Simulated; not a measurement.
## Single-point calculation, with input and output: TaN

System: TaN (F-43m, 2 atoms in the cell).
Method: DFT, r2SCAN, plane waves, PAW, spin-polarised.

The structure was built on a prototype by a generator; it need not be a known phase. Some settings of this run were made unusual or wrong on purpose.

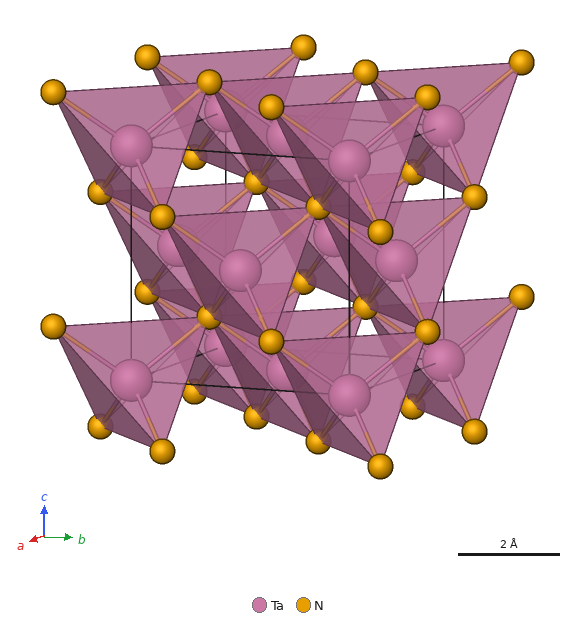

**Figure 1.** The input geometry (polyhedral view of the cell 4 times as large as that of the calculation, set on its symmetry axes, seen slightly off an axis; polyhedra are completed across the faces of the cell). An atom can appear more than once, as a periodic image.

## Input file
```yaml
crystal:
  lattice:
    - [0.0, 2.3665051011, 2.3665051011]
    - [2.3665051011, 0.0, 2.3665051011]
    - [2.3665051011, 2.3665051011, 0.0]
  atoms:
    - { symbol: Ta, position: [0.0, 0.0, 0.0], spin: 2.0 }
    - { symbol: "N", position: [0.25, 0.25, 0.25] }
basis:
  ecutwfc: 500
  ecutrho_ratio: 4
kpoints:
  mp_grid: { grid: [12, 12, 12] }
hamiltonian:
  xc: r2scan
scf:
  occupations: { method: methfessel_paxton, width: 1.0 }
  max_iter: 60
output:
  forces: true
  stress: true
magnetization:
  spin_polarized: true
```

Run on 2 threads of Arm Neoverse V2, 24 GiB of memory available, shared host.

Command:
```bash
dft run input.yaml --threads 2 --pin off --max-ram 2662MiB --backend cpu --events-out ev --progress --plain --runs-dir out
```

## Log
```
band count auto-derived: 15 (N_el = 18.0; filled up to band 9; 14 by the electrons, moments and atoms)
Engine: dft, aarch64-unknown-linux-gnu
Pseudopotentials: kind: paw
Pseudopotential: Ta, paw, valence charge 13, recommended cutoff 500 eV (meta_gga), Ta.paw
Pseudopotential: N, paw, valence charge 5, recommended cutoff 500 eV (meta_gga), N.paw
Functional definition: r2SCAN
  parameter k0 = 0.174
  parameter k1 = 0.065
  parameter a1 = 4.9479
  exchange = r2scan_x(k0 = k0, k1 = k1, a1 = a1)
  correlation = r2scan_c
Crystal: 2 atoms, lattice volume = 26.506 Å³
Basis set: ecut = 500 eV, 645 PW (Γ), exchange–correlation on 100×100×100 points (64 copies of the dense FFT grid, shifted against one another)
Bands: 15, of which v1, the nominal top of the filled ones, is band 9 counted from 1 (8 counted from 0)
Symmetry: 24 space group operations
Space group: F-43m (ITA 216), of the structure as read, at distance tolerance 3.0e-5 Å
Magnetic group: BNS 216.74 (UNI 1576), of the structure as read, at distance tolerance 3.0e-5 Å
k-points: 72 of 1728 (time reversal used)
Non-local potential: Ta, projectors of the file, l = 0: 3, l = 1: 2, l = 2: 2, l = 3: 1
Non-local potential: N, projectors of the file, l = 0: 2, l = 1: 2, l = 2: 1
PAW form: soft (Blöchl's): semilocal exchange-correlation on the pseudo side does not see the compensation charge
PAW frozen core: Ta, regenerated for the run's functional (the file was generated under x = pbe(κ = 0.804, μ = 0.2195149727645171), c = pbe(β = 0.06672455060314922))
PAW frozen core: N, regenerated for the run's functional (the file was generated under x = pbe(κ = 0.804, μ = 0.2195149727645171), c = pbe(β = 0.06672455060314922))
PAW one-centre angular grid: Ta, 590 points (default); XC on 160 Gauss nodes
PAW one-centre angular grid: N, 302 points (default); XC on 160 Gauss nodes
Initial density: superposition of atomic densities (chi_scale 0.1, normalization cell, long waves kept (reshape's long-wave potential 0.00 eV rms))
Starting moments: Σ|m| = 2 μB on 1 of 2 sites
Initial wavefunctions: pseudopotential atomic-orbital guess
Functional: x = r2scan, c = r2scan; τ floored in thin density (d = 2e-4 eV/Å³)
SCF iter   1: F=—  HF=-10330.181448 eV  |F-HF|=—  |Δ(HF+E_count)|=         —  Δρ=7.33e-2 (↑6.97e-2 ↓7.33e-2)  dr2=1.36e0  dr2_τ=1.59e-1  dr2_m=9.70e-1  M=0.596 μB ∫|m|=0.647 μB  β_m=0.30  ethr=3.10e-3  ⟨swp⟩=5.0  Hψ=10864  notcnv=0
preconditioner: auto → none  [metal: Δε(μ)=0.010 eV  Ē_g=13.275 eV  σ=1.000 eV  W_gap=0.01  n_scr=8 (ndim 8)  ℏωp=22.8 eV  f_vac=0.000  D(μ)=1.21/eV (n_scr^D=14)  sad-step TF]
SCF iter   2: F=—  HF=-10330.363763 eV  |F-HF|=—  |Δ(HF+E_count)|=   1.82e-1  S|Δr|=    0.00e0  Δρ=5.35e-2 (↑4.87e-2 ↓5.35e-2)  dr2=5.08e-1  dr2_τ=1.46e-2  dr2_m=5.19e-1  M=0.506 μB ∫|m|=0.560 μB  β_m=0.30  ethr=3.10e-3  ⟨swp⟩=1.0  Hψ=3324  notcnv=0  κ⁻¹=1.0e0(r=1)
SCF iter   3: F=—  HF=-10330.521548 eV  |F-HF|=—  |Δ(HF+E_count)|=   1.58e-1  S|Δr|=    0.00e0  Δρ=3.79e-2 (↑3.34e-2 ↓3.79e-2)  dr2=6.00e-2  dr2_τ=9.39e-3  dr2_m=2.83e-1  M=0.423 μB ∫|m|=0.484 μB  β_m=0.30  ethr=2.82e-3  ⟨swp⟩=2.3  Hψ=2660  notcnv=0  κ⁻¹=1.1e-2(r=2)
SCF iter   4: F=—  HF=-10330.627887 eV  |F-HF|=—  |Δ(HF+E_count)|=   1.06e-1  S|Δr|=    0.00e0  Δρ=2.70e-2 (↑2.70e-2 ↓2.47e-2)  dr2=9.21e-3  dr2_τ=2.99e-3  dr2_m=1.61e-1  M=0.353 μB ∫|m|=0.409 μB  β_m=0.30  ethr=3.33e-4  ⟨swp⟩=2.2  Hψ=3895  notcnv=0  κ⁻¹=5.7e-4(r=3)
SCF iter   5: F=—  HF=-10330.674582 eV  |F-HF|=—  |Δ(HF+E_count)|=   4.67e-2  S|Δr|=    0.00e0  Δρ=2.04e-2 (↑2.04e-2 ↓1.85e-2)  dr2=4.70e-3  dr2_τ=1.36e-3  dr2_m=9.09e-2  M=0.302 μB ∫|m|=0.356 μB  β_m=0.30  ethr=5.12e-5  ⟨swp⟩=1.5  Hψ=2492  notcnv=0  κ⁻¹=4.4e-5(r=4)
SCF iter   6: F=—  HF=-10330.703133 eV  |F-HF|=—  |Δ(HF+E_count)|=   2.86e-2  S|Δr|=    0.00e0  Δρ=1.50e-2 (↑1.42e-2 ↓1.50e-2)  dr2=4.18e-4  dr2_τ=7.62e-4  dr2_m=5.16e-2  M=0.261 μB ∫|m|=0.311 μB  β_m=0.30  ethr=2.61e-5  ⟨swp⟩=2.1  Hψ=3333  notcnv=0  κ⁻¹=1.7e-6(r=5)
SCF iter   7: F=—  HF=-10330.720503 eV  |F-HF|=—  |Δ(HF+E_count)|=   1.74e-2  S|Δr|=    0.00e0  Δρ=1.12e-2 (↑1.12e-2 ↓1.12e-2)  dr2=3.60e-5  dr2_τ=4.04e-4  dr2_m=3.05e-2  M=0.224 μB ∫|m|=0.270 μB  β_m=0.52  ethr=2.32e-6  ⟨swp⟩=2.0  Hψ=3492  notcnv=0
Mixer restart at iter 7: flushing history
spin-set hold released at iteration 7 (site moments contracting): the magnetisation degrees of freedom join the quasi-Newton model from the next iteration; the mixer history was flushed
SCF iter   8: F=—  HF=-10330.739507 eV  |F-HF|=—  |Δ(HF+E_count)|=   1.90e-2  S|Δr|=    0.00e0  Δρ=7.00e-3 (↑7.00e-3 ↓6.87e-3)  dr2=2.49e-5  dr2_τ=2.51e-4  dr2_m=1.17e-2  M=0.170 μB ∫|m|=0.210 μB  β_m=0.91  ethr=2.00e-7  ⟨swp⟩=3.1  Hψ=4349  notcnv=0  κ⁻¹=1.0e0(r=1)
SCF iter   9: F=—  HF=-10330.753796 eV  |F-HF|=—  |Δ(HF+E_count)|=   1.43e-2  S|Δr|=    0.00e0  Δρ=1.32e-3 (↑1.32e-3 ↓1.23e-3)  dr2=1.03e-5  dr2_τ=2.12e-5  dr2_m=3.92e-4  M=0.058 μB ∫|m|=0.079 μB  β_m=1.20  ethr=1.38e-7  ⟨swp⟩=3.1  Hψ=5083  notcnv=0  κ⁻¹=9.7e-3(r=2)
SCF iter  10: F=—  HF=-10330.755899 eV  |F-HF|=—  |Δ(HF+E_count)|=   2.10e-3  S|Δr|=    0.00e0  Δρ=3.59e-4 (↑3.59e-4 ↓2.81e-4)  dr2=1.91e-6  dr2_τ=3.64e-6  dr2_m=2.41e-5  M=0.014 μB ∫|m|=0.023 μB  β_m=0.30  ethr=5.73e-8  ⟨swp⟩=3.0  Hψ=5232  notcnv=0  κ⁻¹=3.3e-3(r=3)
SCF iter  11: F=—  HF=-10330.756307 eV  |F-HF|=—  |Δ(HF+E_count)|=   4.08e-4  S|Δr|=    0.00e0  Δρ=1.08e-4 (↑1.08e-4 ↓9.43e-5)  dr2=3.89e-7  dr2_τ=5.62e-8  dr2_m=2.21e-6  M=0.002 μB ∫|m|=0.008 μB  β_m=0.30  ethr=1.06e-8  ⟨swp⟩=3.3  Hψ=5010  notcnv=0  κ⁻¹=9.8e-5(r=4)
SCF iter  12: F=—  HF=-10330.756495 eV  |F-HF|=—  |Δ(HF+E_count)|=   1.88e-4  S|Δr|=    0.00e0  Δρ=7.88e-5 (↑7.88e-5 ↓7.52e-5)  dr2=1.08e-7  dr2_τ=3.52e-8  dr2_m=1.36e-6  M=0.001 μB ∫|m|=0.005 μB  β_m=0.65  ethr=5.56e-10  ⟨swp⟩=5.1  Hψ=7992  notcnv=0  κ⁻¹=1.4e-5(r=5)
SCF iter  13: F=—  HF=-10330.756576 eV  |F-HF|=—  |Δ(HF+E_count)|=   8.09e-5  S|Δr|=    0.00e0  Δρ=3.54e-5 (↑3.54e-5 ↓3.37e-5)  dr2=7.93e-9  dr2_τ=7.97e-9  dr2_m=2.85e-7  M=-0.001 μB ∫|m|=0.001 μB  β_m=1.20  ethr=5.56e-10  ⟨swp⟩=5.8  Hψ=8371  notcnv=0  κ⁻¹=3.3e-6(r=6)
SCF iter  14: F=—  HF=-10330.756576 eV  |F-HF|=—  |Δ(HF+E_count)|=   6.96e-9  S|Δr|=    0.00e0  Δρ=6.50e-6 (↑6.50e-6 ↓5.32e-6)  dr2=7.89e-9  dr2_τ=5.58e-10  dr2_m=3.02e-9  M=-0.000 μB ∫|m|=0.001 μB  β_m=1.20  ethr=4.40e-11  ⟨swp⟩=5.0  Hψ=7539  notcnv=0  κ⁻¹=5.0e-7(r=7)
SCF iter  15: F=—  HF=-10330.756579 eV  |F-HF|=—  |Δ(HF+E_count)|=   3.33e-6  S|Δr|=    0.00e0  Δρ=2.89e-6 (↑2.13e-6 ↓2.89e-6)  dr2=1.59e-9  dr2_τ=8.94e-11  dr2_m=4.10e-10  M=-0.000 μB ∫|m|=0.000 μB  β_m=1.08  ethr=4.39e-11  ⟨swp⟩=4.0  Hψ=6938  notcnv=0  κ⁻¹=1.0e-7(r=8)
iter 16 did not close the SCF: its close was put off for a magnetic moment that had not settled (scf_convergence_deferred on its scf_iter line)
SCF iter  16: F=-10330.756580 eV  HF=-10330.756580 eV  |F-HF|=2.17e-8  |Δ(HF+E_count)|=   8.41e-7  S|Δr|=    0.00e0  Δρ=6.11e-7 (↑4.24e-7 ↓6.11e-7)  dr2=5.23e-11  dr2_τ=1.68e-12  dr2_m=2.88e-11  M=-0.000 μB ∫|m|=0.000 μB  β_m=0.47  ethr=8.81e-12  ⟨swp⟩=4.0  Hψ=6291  notcnv=0  κ⁻¹=2.4e-8(r=8)
SCF iter  17: F=-10330.756580 eV  HF=-10330.756580 eV  |F-HF|=1.66e-9  |Δ(HF+E_count)|=   2.06e-8  S|Δr|=    0.00e0  Δρ=1.88e-7 (↑1.79e-7 ↓1.88e-7)  dr2=2.24e-12  dr2_τ=8.32e-13  dr2_m=6.89e-12  M=-0.000 μB ∫|m|=0.000 μB  ethr=1.00e-12  ⟨swp⟩=1.0  Hψ=7531  notcnv=0
SCF 1 converged in 17 iterations: F = -10330.756580 eV  dr2 = 2.24e-12
  greatest PAW one-centre occupation: 0.998 electrons in one spin orbital (limit 2), on the Ta atom at site 0 (counted from 0), in its partial waves of l = 0
```

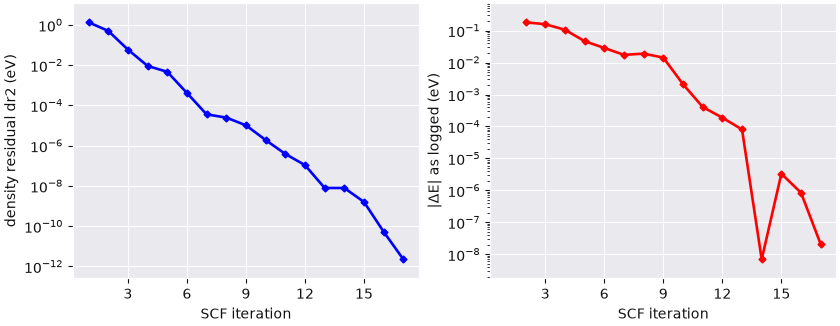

**Figure 2.** Convergence of the self-consistent field: density residual dr2 and size of the energy change against the SCF iteration. The residual falls at every step.

```
WARN: the starting moments were not kept: the SCF closed with an absolute magnetisation of 1.1e-5 μB, where they sum to 2 μB in size (1 site). That is at most 0.1 of that sum. Measured as dr2_m measures the in/out step, that magnetisation stands 2.8e-11 eV from none, at or under the dr2_threshold of 1.0e-7 eV: it is no larger than a step whose dr2_m would equal this threshold. The system may hold no moment; this SCF shows only that its start led to no more than that. To try another start: raise the starting moments (crystal.atoms[].spin, magnetization.per_species, magnetization.initial_magnetization, or on a non-collinear deck that types none of these the spinor_matrix: blocks that start its atoms; where the total moment is fixed, keep their sum and leave initial_magnetization as it is; typed ones take the place of any that the run laid by itself, positive ones on a crystal's lanthanoids without a Hubbard term where scf.initial_density.shell_occupations: [] is typed) or, if the notice of its spin-set hold's release reads "site moments contracting" or "site moments show no strong build", lengthen the hold (scf.mixing.spin_hold: { on: { confirm: 4 } }). Each may lead to a state that holds a moment. A second SCF, from the converged charge density, with the starting moments and any scf.initial_density.shell_occupations laid on it anew, would have followed, and was not run: the deck does not ask for one (magnetization.retry_lost_moments is false, the default). To let it run, set magnetization.retry_lost_moments: true and run the deck again, where that key's refused combinations let it; where memory then withholds it, that run's warning says so.
this state was not tested for a lower state beside it, because cold or Methfessel-Paxton smearing, or corrected tetrahedra, fill the levels in a way that the test cannot read (fill_not_monotonic; see scf.lower_state_search)
SCF converged after 17 iterations
Magnetization: -0.0000 μB (9.0000 up, 9.0000 down)
Absolute magnetization: 0.0000 μB (∫|ρ↑−ρ↓|, with the PAW one-centre terms)
Spin contamination: 0.0000 ħ² per cell (⟨S²⟩ above its minimum at these occupations)
Per-site moments (μB) at R_I (Å): [(2.303561495246467e-6, 0.8453995834919505), (-4.5372627581280015e-6, 0.8453995834919505)]
Free energy (F): -10330.756580 eV
Harris-Foulkes:  -10330.756580 eV  (|F-HF|=1.66e-9)
Internal energy: -10330.775974 eV  (E = F + TS)
E sigma→0 (E₀):  -10330.761428 eV
Entropy (-TS):   0.019394 eV (9.697 meV/atom)
Fermi energy:    16.761748 eV
--- Per-component energies (eV) ---
  E_band       = -142.543485
  E_kinetic    = 499.193088
  E_local      = -851.803882  (includes V_loc(G=0)·N_el)
  E_nonlocal   = 59.972949
  E_hartree    = 290.477325
  E_xc         = -264.030056
  E_vxc        = -306.335581  (∫ρ·V_xc dr)
  E_paw        = -8552.167335  (= ΣΔE_a)
  E_vpaw       = -140.486455  (= ΣTr[D̂ρ^β])
  E_aug_tail   = 0.000116  (compensation charges beyond the density's cutoff)
  E_vtau       = 15.961656  (kinetic-family band-sum trace: ∫τ·v_τ [+ j·A + Jᵃ·Aᵃ] dr)
  E_ewald      = -1511.632336
  E_core_change = -0.785845  (= ΣΔE_core)
  E_smearing   = 0.019394  (= −TS)
  E_closure    = 0.000000  (closes the sum)
  Σ components = -10330.756580   (vs F -10330.756580, Δ=0.00e0)
--- Forces (eV/Å), atoms counted from 1 ---
  atom   1  Ta     0.00000000    -0.00000000    -0.00000000
  atom   2  N     -0.00000000     0.00000000     0.00000000
  max |Σ_I F_I| component: 7.40e-17 eV/Å
--- Stress (GPa, compression-positive) ---
        0.037387       0.000000      -0.000000
        0.000000       0.037387      -0.000000
       -0.000000      -0.000000       0.037387
  P = ⅓ Tr σ = 0.0374 GPa (0.374 kbar)
```

## Outcome

```tsv
quantity	value
outcome	converged
space group (tolerance 0.01 Å)	F-43m (216)
electrons treated	18
free energy	−10330.7566 eV
Fermi energy	16.762 eV
net moment of the cell	0.00 μB
integrated absolute moment	0.00 μB
pressure	0.04 GPa
largest force (length of the vector)	under 0.001 eV/Å
wall time	10 s (CPU time 20 s)
peak memory	0.41 GiB
```

This input holds a deliberate fault: a smearing of electronvolts (`scf.occupations`). So wide a smearing fills empty bands and washes out gaps and moments. The run converged all the same; its numbers are those of the faulty input and shouldn't be used. The program warns: some starting moments were not kept; the state was not tested for a lower one.
